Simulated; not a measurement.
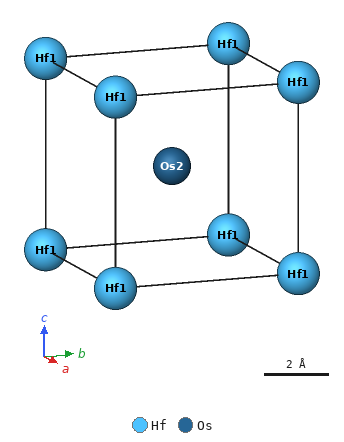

*The input geometry (ball-and-stick view of the cell of the calculation, seen slightly off an axis; atoms are numbered from 1 in the order of the input). An atom can appear more than once, as a periodic image.*

**Single-point calculation, with input and output: HfOs**

System: HfOs (2 atoms in the cell).
Method: DFT, PBE, plane waves, PAW, no spin polarisation.

The structure was built on a prototype by a generator; it need not be a known phase. Some settings of this run were made unusual or wrong on purpose. Figures and captions count atoms from 1; the log counts them from 0 in places.

**Input**
```yaml
crystal:
  lattice:
    - [6.12082639, 0.0, 0.0]
    - [0.0, 6.12082639, 0.0]
    - [0.0, 0.0, 6.12082639]
  atoms:
    - { symbol: Hf, position: [0.0, 0.0, 0.0] }
    - { symbol: Os, position: [0.5, 0.5, 0.5] }
basis:
  ecutwfc: 420
  ecutrho_ratio: 4
kpoints:
  mp_grid: { grid: [10, 10, 10] }
hamiltonian:
  xc: pbe
scf:
  occupations: { method: gaussian, width: 0.05 }
  max_iter: 80
output:
  forces: true
  stress: true
```

Hardware: 4 threads of Arm Neoverse V2, 24 GiB of memory available, shared host.

Command:
```bash
dft run input.yaml --threads 4 --pin off --max-ram 9216MiB --backend cpu --events-out ev --progress --plain --runs-dir out
```

**Log**
```
Engine: dft, aarch64-unknown-linux-gnu
Pseudopotentials: kind: paw
Pseudopotential: Hf, paw, valence charge 26, recommended cutoff 420 eV (normal), Hf.paw
Pseudopotential: Os, paw, valence charge 16, recommended cutoff 420 eV (normal), Os.paw
Functional definition: PBE
  parameter kappa = 0.804
  parameter beta = 0.06672455060314922
  exchange = pbe_x(kappa = kappa, mu = beta*pi^2/3)
  correlation = pbe_c(beta = beta)
Crystal: 2 atoms, lattice volume = 229.314 Å³
Basis set: ecut = 420 eV, 4457 PW (Γ), exchange–correlation on 90×90×90 points (8 copies of the dense FFT grid, shifted against one another)
Bands: 26, of which v1, the nominal top of the filled ones, is band 21 counted from 1 (20 counted from 0)
Symmetry: 48 space group operations
Space group: Pm-3m (ITA 221), of the structure as read, at distance tolerance 6.1e-5 Å
k-points: 56 of 1000
Non-local potential: Hf, projectors of the file, l = 0: 3, l = 1: 2, l = 2: 2, l = 3: 3
Non-local potential: Os, projectors of the file, l = 0: 3, l = 1: 2, l = 2: 2, l = 3: 1
PAW form: soft (Blöchl's): semilocal exchange-correlation on the pseudo side does not see the compensation charge
PAW one-centre angular grid: Hf, 590 points (default); XC on 64 Gauss nodes
PAW one-centre angular grid: Os, 590 points (default); XC on 64 Gauss nodes
Initial density: superposition of atomic densities (neutral atoms: chi_scale 0, normalization atom), corrected by the library's trained network
Initial wavefunctions: pseudopotential atomic-orbital guess
Functional: x = pbe(κ = 0.804, μ = 0.2195149727645171), c = pbe(β = 0.06672455060314922)
SCF iter   1: F=—  HF=-27090.785132 eV  |F-HF|=—  |Δ(HF+E_count)|=         —  Δρ=3.80e-2  dr2=1.61e1  ethr=1.77e-3  ⟨swp⟩=5.5  Hψ=5274  notcnv=0
preconditioner: auto → LDOS  [metal: Δε(μ)=0.001 eV  Ē_g=8.179 eV  σ=0.050 eV  W_gap=0.01  n_scr=32 (ndim 8)  ℏωp=12.5 eV  f_vac=0.415  D(μ)=58.37/eV (n_scr^D=1212)  β→1.0]
SCF iter   2: F=—  HF=-27096.957054 eV  |F-HF|=—  |Δ(HF+E_count)|=    6.17e0  Δρ=2.11e-1  dr2=4.66e2  ethr=1.77e-3  ⟨swp⟩=3.0  Hψ=3710  notcnv=0  recentre
preconditioner: auto → none  [metal: Δε(μ)=0.068 eV  Ē_g=1.134 eV  σ=0.050 eV  W_gap=0.49  n_scr=32 (ndim 8)  ℏωp=8.5 eV  f_vac=0.391  D(μ)=0.47/eV (n_scr^D=0)  β→0.5]
SCF iter   3: F=—  HF=-27090.063995 eV  |F-HF|=—  |Δ(HF+E_count)|=    6.89e0  Δρ=3.07e-2  dr2=1.06e1  ethr=1.77e-3  ⟨swp⟩=3.8  Hψ=5044  notcnv=0  defer=29
SCF iter   4: F=—  HF=-27089.810838 eV  |F-HF|=—  |Δ(HF+E_count)|=   2.53e-1  Δρ=2.60e-2  dr2=7.67e0  ethr=1.77e-3  ⟨swp⟩=2.0  Hψ=1816  notcnv=0  defer=28
SCF iter   5: F=—  HF=-27089.796186 eV  |F-HF|=—  |Δ(HF+E_count)|=   1.47e-2  Δρ=6.43e-2  dr2=4.02e1  ethr=1.77e-3  ⟨swp⟩=5.6  Hψ=9205  notcnv=0  recentre
automatic band count: the SCF goes on with 31 bands, as 26 were too few: the levels above may hold too much charge
SCF iter   6: F=—  HF=-27090.198869 eV  |F-HF|=—  |Δ(HF+E_count)|=   4.03e-1  Δρ=3.64e-2  dr2=1.40e1  ethr=1.77e-3  ⟨swp⟩=2.4  Hψ=2924  notcnv=0
SCF iter   7: F=—  HF=-27090.297304 eV  |F-HF|=—  |Δ(HF+E_count)|=   9.84e-2  Δρ=4.16e-2  dr2=1.62e1  ethr=1.77e-3  ⟨swp⟩=1.3  Hψ=1809  notcnv=0
SCF iter   8: F=—  HF=-27089.694295 eV  |F-HF|=—  |Δ(HF+E_count)|=   6.03e-1  Δρ=2.18e-2  dr2=4.85e0  ethr=1.77e-3  ⟨swp⟩=1.7  Hψ=2386  notcnv=0  defer=15
SCF iter   9: F=—  HF=-27089.625074 eV  |F-HF|=—  |Δ(HF+E_count)|=   6.92e-2  Δρ=2.49e-3  dr2=6.08e-2  ethr=1.77e-3  ⟨swp⟩=1.0  Hψ=1923  notcnv=0  defer=14
SCF iter  10: F=—  HF=-27089.629928 eV  |F-HF|=—  |Δ(HF+E_count)|=   4.85e-3  Δρ=7.56e-3  dr2=5.96e-1  ethr=1.45e-4  ⟨swp⟩=1.0  Hψ=1545  notcnv=0  defer=87
SCF iter  11: F=—  HF=-27089.628237 eV  |F-HF|=—  |Δ(HF+E_count)|=   1.69e-3  Δρ=6.32e-3  dr2=4.08e-1  ethr=1.45e-4  ⟨swp⟩=1.0  Hψ=1545  notcnv=0  defer=87
SCF iter  12: F=—  HF=-27089.625121 eV  |F-HF|=—  |Δ(HF+E_count)|=   3.12e-3  Δρ=2.19e-3  dr2=4.78e-2  ethr=1.45e-4  ⟨swp⟩=1.0  Hψ=1545  notcnv=0  defer=87
SCF iter  13: F=—  HF=-27089.624902 eV  |F-HF|=—  |Δ(HF+E_count)|=   2.19e-4  Δρ=1.10e-3  dr2=1.22e-2  ethr=1.14e-4  ⟨swp⟩=1.3  Hψ=1704  notcnv=0  defer=51
SCF iter  14: F=—  HF=-27089.624826 eV  |F-HF|=—  |Δ(HF+E_count)|=   7.56e-5  Δρ=4.06e-4  dr2=1.60e-3  ethr=2.90e-5  ⟨swp⟩=1.0  Hψ=1600  notcnv=0  defer=47
SCF iter  15: F=—  HF=-27089.624822 eV  |F-HF|=—  |Δ(HF+E_count)|=   4.17e-6  Δρ=9.27e-5  dr2=9.13e-5  ethr=3.80e-6  ⟨swp⟩=1.0  Hψ=1585  notcnv=0  defer=47
SCF iter  16: F=—  HF=-27089.624771 eV  |F-HF|=—  |Δ(HF+E_count)|=   5.12e-5  Δρ=1.20e-5  dr2=1.20e-6  ethr=2.17e-7  ⟨swp⟩=1.0  Hψ=1586  notcnv=0  defer=47
SCF iter  17: F=-27089.624771 eV  HF=-27089.624771 eV  |F-HF|=1.52e-7  |Δ(HF+E_count)|=   3.24e-8  Δρ=3.98e-6  dr2=1.41e-7  ethr=5.46e-10  ⟨swp⟩=3.0  Hψ=5342  notcnv=0
SCF 1 converged in 17 iterations: F = -27089.624771 eV  dr2 = 1.41e-7
  greatest PAW one-centre occupation: 1.000 electrons in one spin orbital (limit 2), on the Os atom at site 1 (counted from 0), in its partial waves of l = 0
```

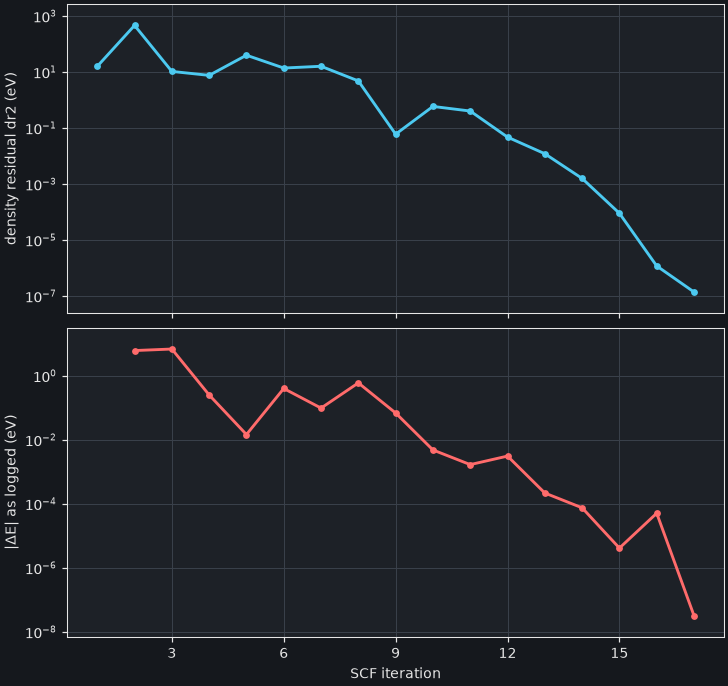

*Convergence of the self-consistent field: density residual dr2 and size of the energy change against the SCF iteration.*

The residual falls unevenly and jumps up by a factor of two or more 3 times on the way down.

```
SCF converged after 17 iterations
Free energy (F): -27089.624771 eV
Harris-Foulkes:  -27089.624771 eV  (|F-HF|=1.52e-7)
Internal energy: -27089.559252 eV  (E = F + TS)
E sigma→0 (E₀):  -27089.592011 eV
Entropy (-TS):   -0.065519 eV (-32.759 meV/atom)
Fermi energy:    0.090312 eV
--- Per-component energies (eV) ---
  E_band       = -974.589360
  E_kinetic    = 972.131814
  E_local      = -11477.192938  (includes V_loc(G=0)·N_el)
  E_nonlocal   = -1244.368902
  E_hartree    = 5046.606029
  E_xc         = -551.613367
  E_vxc        = -528.675979  (∫ρ·V_xc dr)
  E_paw        = -15939.776688  (= ΣΔE_a)
  E_vpaw       = 1210.317686  (= ΣTr[D̂ρ^β])
  E_aug_tail   = -0.000076  (compensation charges beyond the density's cutoff)
  E_ewald      = -3895.345123
  E_smearing   = -0.065519  (= −TS)
  E_closure    = 0.000000  (closes the sum)
  Σ components = -27089.624771   (vs F -27089.624771, Δ=0.00e0)
--- Forces (eV/Å), atoms counted from 1 ---
  atom   1  Hf    -0.00000000    -0.00000000    -0.00000000
  atom   2  Os     0.00000000    -0.00000000     0.00000000
  max |Σ_I F_I| component: 6.22e-29 eV/Å
--- Stress (GPa, compression-positive) ---
       -1.974884       0.000000      -0.000000
        0.000000      -1.974884       0.000000
        0.000000       0.000000      -1.974884
  P = ⅓ Tr σ = -1.9749 GPa (-19.749 kbar)
```

**What the run reported**

| quantity | value |
| --- | --- |
| outcome | converged |
| space group (tolerance 0.01 Å) | Pm-3m (221) |
| electrons treated | 42 |
| free energy | −27089.6248 eV |
| Fermi energy | 0.090 eV |
| pressure | −1.97 GPa |
| largest force (length of the vector) | under 0.001 eV/Å |
| wall time | 6.3 s (CPU time 24 s) |
| peak memory | 0.7 GiB |

**What went wrong**

A setting was made wrong on purpose: a lattice typed in bohr (`crystal.lattice`). Numbers in bohr are read as ångström, so the cell is 1.89 times too large and the atoms hardly bond. The run converged all the same; its numbers are those of the faulty input and shouldn't be used.
